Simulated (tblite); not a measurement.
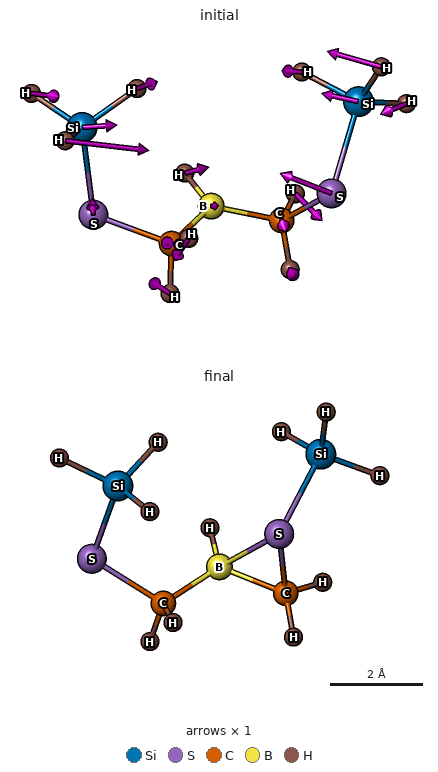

The structure of C$_{2}$H$_{11}$BS$_{2}$Si$_{2}$ before (top) and after (bottom) a relaxation, at one scale. The purple arrows give the displacements, at their true length.

Style: ball-and-stick. Shown at a tilt.

Theory: GFN2-xTB geometry optimisation, gas phase in tblite. 

Describe what moved and what it gained.

Answer. The atom that moves furthest after the best rigid fit is an H atom (1.86 Å). By element the largest moves are H 1.86 Å, S 1.27 Å, Si 0.84 Å, C 0.54 Å, B 0.20 Å. Among the contacts that change: B–S 2.823 → 2.084 Å, H–Si 1.495 → 1.459 Å, B–C 1.594 → 1.560 Å, C–H 1.115 → 1.084 Å. Among the angles between lasting bonds that change: S–C–B 111.7° → 75.0°, B–C–H 108.3° → 122.9°, C–S–Si 112.8° → 102.8°. Among other motions, torsion angles change about S–Si by about 40°, S–Si by about 30°, B–C by about 25°. After 239 geometry steps the energy has fallen by 0.703 eV.

Run time: the GFN2-xTB geometry optimisation behind this (18 atoms in its input) took 4 s of wall time on one thread of Arm Neoverse N1, with a peak memory of 0.18 GiB. The host was shared, so the time is rough.
